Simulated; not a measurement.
# The potential across B/Ag(110)

A slab of B/Ag(110) between vacuum on both sides (PBE, 4 × 5 k-points in the plane). The curve is the electrostatic potential energy of an electron, averaged over planes parallel to the surface; zero is the Fermi level.

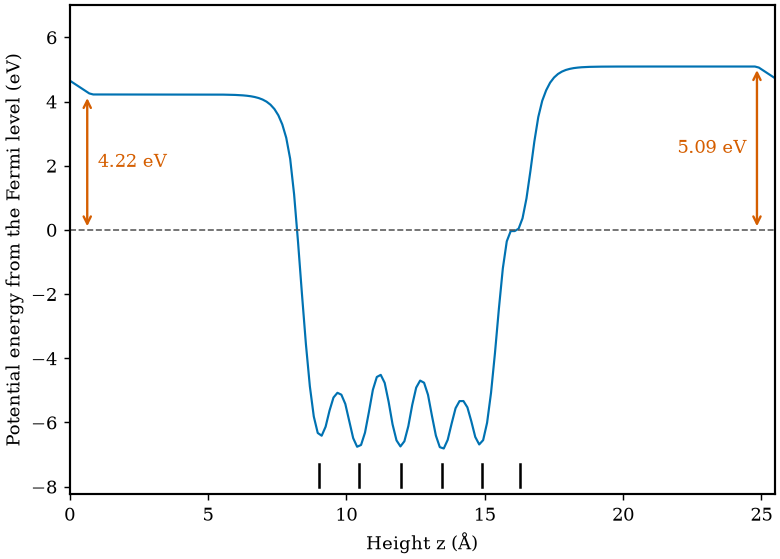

Away from the slab the potential is flat, and its height above the Fermi level is the work function: 5.09 eV on the upper face and 4.22 eV on the lower one. The difference of 0.87 eV is the step that the slab's dipole makes between its two sides. The kink at the cell's edge is the counter-step of the dipole correction. The ticks at the foot mark the six atomic layers, the adsorbate among them, 7.3 Å from the first to the last. There is one B atom to 23.7 Å² of surface. B sits on the upper face alone. The lower face is bare. Near the atoms the curve depends on how their cores are smoothed; only its flat parts count here. With so few layers the work function can still change by about a tenth of an eV as the slab grows.

Unless a measurement is named, the values are calculated.

Run time: 9.4 min on 4 threads of Arm Neoverse V1, shared host (relaxation of atoms and DOS, PBE, Ag10B, 22 atoms, k-mesh 4×5×1, cutoff 420 eV).
